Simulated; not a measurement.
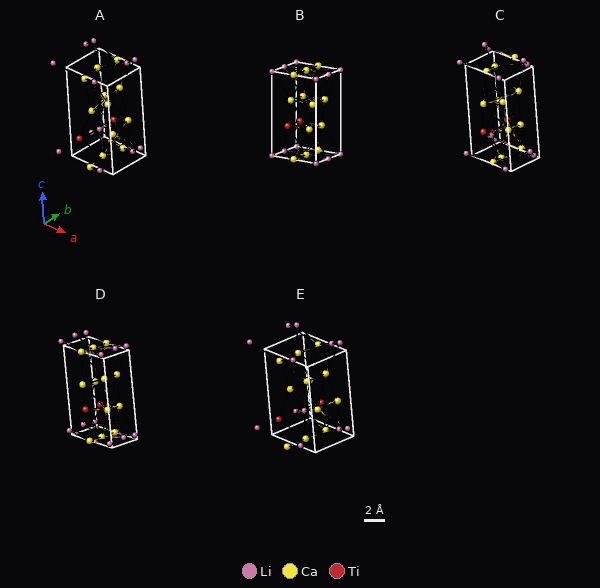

5 geometries from one relaxation of a crystal of LiCa₄Ti (a generated structure, set up in P1) (coarse preliminary run), in shuffled order. Style: ball-and-stick. Shown: the cell of the calculation, slightly off an axis.

Case: elements placed on the fcc lattice at random.

Level of theory: DFT PBE, scalar-relativistic, plane waves, PAW. Settings: plane-wave cutoff 420 eV; k-point mesh 2 × 2 × 2; occupations gaussian; smearing width 0.1 eV; mesh shifted by (0.5, 0.5, 0.5); no spin polarisation; cell and atoms relaxed; force threshold 0.04 eV/Å; at most 50 steps.

### Order the frames from highest to lowest energy.

B, D, C, A, E. They are steps 0, 7, 17, 26, 39, at +212 meV per atom, +116 meV per atom, +56.8 meV per atom, +31.2 meV per atom relative to the last. A Li atom moves most relative to the cell: 2.23 Å roughly along [3 1 3]. Largest moves by element: Li 2.23 Å, Ti 2.04 Å, Ca 1.16 Å. The drawn cell changes as follows: a 7.302 → 6.379 Å (−12.6 %), b 7.302 → 7.644 Å (+4.7 %), c 8.943 → 9.022 Å (+0.9 %), α 90.0° → 79.4°, β 90.0° → 111.0°, γ 120.0° → 102.1°; the volume changes by −3.5 %. Some distances before and after: Ca–Li 7.327 → 3.421 Å, Ca–Ti 7.266 → 3.526 Å, Ca–Ti 7.332 → 3.643 Å, Ca–Li 6.366 → 3.257 Å. New bonds form, among them: Ca–Ti (5.15 → 3.35 Å), Ca–Ti (6.34 → 3.32 Å). Bond angles that change, for instance: Ca–Ti–Ca 118.5° → 61.8°, Ca–Li–Ca 59.1° → 103.7°, Ca–Li–Ca 118.9° → 162.1°. The space group (tolerance 0.01 Å) goes from P1 (No. 1) to P-1 (No. 2). Over 35 accepted moves (39 points after the start) the energy falls by 212 meV per atom. Largest force component: 0.71 eV/Å at the start, 0.031 eV/Å at the end. Pressure: −0.70 GPa at the start and 0.02 GPa at the end. The line search rejected the trial steps at points 15, 34 of the run. At 2 points the geometry stayed and the basis and grid were re-selected for the new cell (energy shift of 5.4 meV per atom at most each time).

Limits of the set-up: the k-point mesh is coarse for a cell with partly filled bands.

The PBE cell relaxation behind this (12 atoms in its input) took 3.2 min of wall time on 4 threads of Arm Neoverse V1, with a peak memory of 0.86 GiB. Launch command: `dft run input.yaml --threads 4 --pin off --max-ram 9216MiB --backend cpu --events-out ev --progress --plain --runs-dir out`. The host was shared, so the time is rough. The program was a development build.
